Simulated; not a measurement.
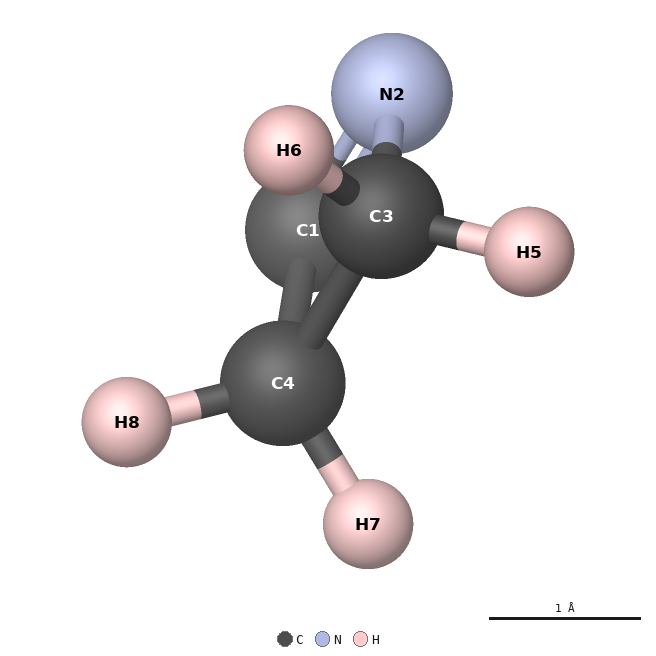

Orthographic view with a scale bar. Charge −1, singlet. The computed structure is the end point of a PBE0-D4/def2-TZVPD optimisation. No frequency run is at hand to confirm it as a minimum.

Write Cartesian coordinates in Å in the frame of the picture: x to the right, y up, z towards the viewer, origin at the mean of the atomic positions.

```xyz
8
C3H4N
C   -0.18   0.36  -1.46
N    0.38   1.27  -0.68
C    0.31   0.45   0.54
C   -0.35  -0.66  -0.29
H    1.29   0.21   0.98
H   -0.30   0.89   1.34
H    0.22  -1.60  -0.40
H   -1.38  -0.92  -0.03
```

Cost: the PBE0-D4/def2-TZVPD relaxation behind this (8 atoms in its input) took 26 s (wall time) on 2 threads of Arm Neoverse V1. The host was shared with other jobs. The program was a development build.
